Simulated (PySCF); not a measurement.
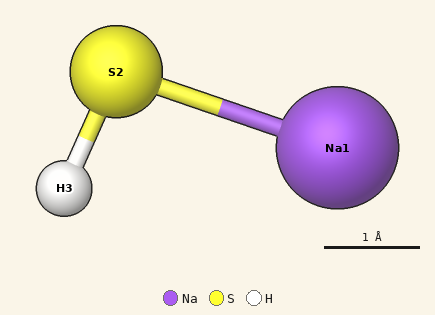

*The structure (ball-and-stick view, seen at a tilt; atoms are numbered from 1 in the order of the input). Sticks mark near contacts.*

# Excited-state calculation, with input and output: NaHS

NaHS (Metal Hydrosulfide), computed with TDDFT B3LYP/def2-SVPD, vertical, gas phase, core orbitals frozen in the response (PySCF 2.14.0).

The geometry comes from this level: PBE0-D3(BJ)/def2-SVP.

### The input
```
{"job": {"kind": "uv", "xc": "B3LYP", "basis": "def2-SVPD", "dynamic": true, "nstates": 6, "ntriplets": 0}, "charge": 0, "multiplicity": 1}
Na     1.733438    -0.190027    -0.004716
S     -0.572306     0.687903    -0.010086
H     -1.155198    -0.532819    -0.004373
```

The first line tells a small driver script what to run in PySCF; the rest is the geometry in Å.

Machine: 1 CPU thread, shared host.

Run as:
```bash
OMP_NUM_THREADS=1 python <driver script> task.json out
```

### Output
```
coarse grid: 3872 points
cycle   1  E = -560.8762066332  dE = -6.836e-02  |g| = 3.483e-01  |ddm| = 1.399e+00
cycle   2  E = -560.7293605299  dE =  1.468e-01  |g| = 6.862e-01  |ddm| = 1.737e+00
cycle   3  E = -560.9286451658  dE = -1.993e-01  |g| = 2.747e-02  |ddm| = 1.176e+00
cycle   4  E = -560.9290032607  dE = -3.581e-04  |g| = 1.842e-02  |ddm| = 9.203e-02
cycle   5  E = -560.9291359822  dE = -1.327e-04  |g| = 3.729e-03  |ddm| = 2.296e-02
cycle   6  E = -560.9291412473  dE = -5.265e-06  |g| = 7.538e-04  |ddm| = 6.427e-03
final grid: 28432 points
cycle   7  E = -560.9753355726  dE = -2.664e-06  |g| = 8.862e-04  |ddm| = 7.130e-03
cycle   8  E = -560.9753355060  dE =  6.661e-08  |g| = 9.853e-04  |ddm| = 2.678e-03
cycle   9  E = -560.9753358427  dE = -3.367e-07  |g| = 1.312e-04  |ddm| = 1.605e-03
cycle  10  E = -560.9753358492  dE = -6.562e-09  |g| = 2.333e-05  |ddm| = 2.059e-04
cycle  11  E = -560.9753358494  dE = -2.015e-10  |g| = 5.979e-06  |ddm| = 3.252e-05
```

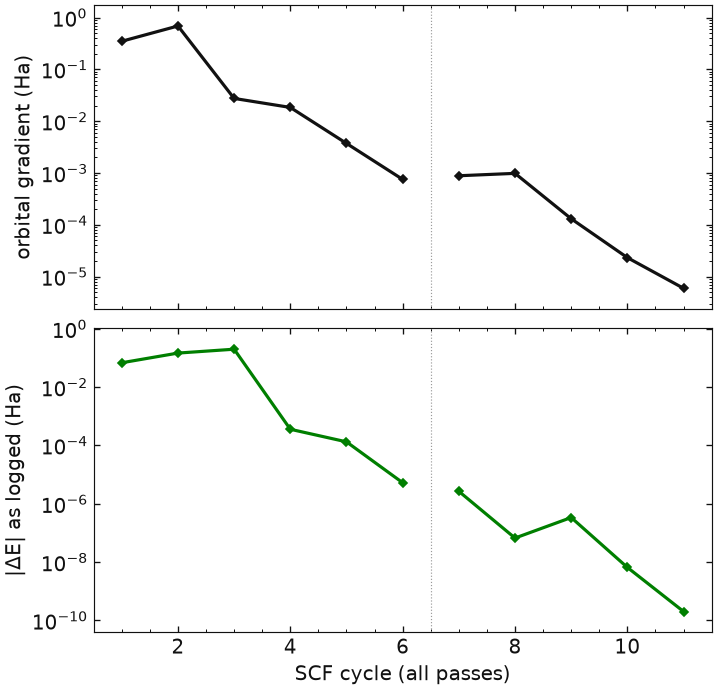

*Convergence of the self-consistent field: orbital gradient and size of the energy change against the SCF cycle. The dotted line marks the change from a coarse to the final integration grid.*

The first 6 cycles use a coarse grid, the final grid takes over at cycle 7, and the field converges after 11 cycles in all.

```
converged SCF energy = -560.9753358494

Static polarisability (au): isotropic 52.720, principal 39.656 48.025 70.480

Singlet excitations
state   eV       nm        f      main configurations
  1   2.3490    527.8   0.01192   H->L 1.00
  2   3.1997    387.5   0.15248   H-1->L 0.96
  3   4.1127    301.5   0.00077   H->L+1 0.99
  4   4.3712    283.6   0.05941   H->L+2 0.95
  5   4.5067    275.1   0.05199   H->L+3 0.94
  6   4.6287    267.9   0.06433   H-1->L+1 0.98
```

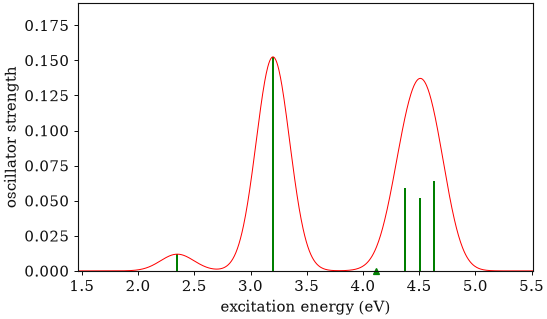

*Computed excitations as sticks (degenerate states added up, dark ones marked on the axis), with a Gaussian envelope of 0.35 eV full width at half maximum, scaled to the tallest.*

Of the 6 states the lowest lies at 2.35 eV (f = 0.012); the strongest line is at 3.20 eV, or 387 nm (f = 0.152).

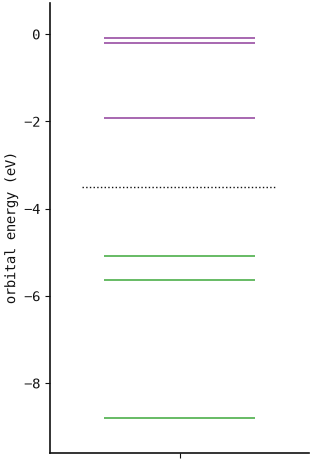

*Orbital energies near the frontier; the dotted line parts filled from empty levels, and levels within 0.02 eV of each other stand side by side.*

Highest filled −5.08 eV, lowest empty −1.93 eV, 3.15 eV apart.

### Summary

- outcome: converged
- total energy: −560.975336 hartree
- HOMO: −5.08 eV
- LUMO: −1.93 eV
- dipole moment: 8.25 D
- mean polarisability: 52.72 a.u.
- lowest excitation: 2.35 eV
- wall time: 4.2 s
- peak memory: 0.28 GiB

Hardware used: one thread of Intel Xeon at 2.5 GHz. The machine was shared with other jobs.
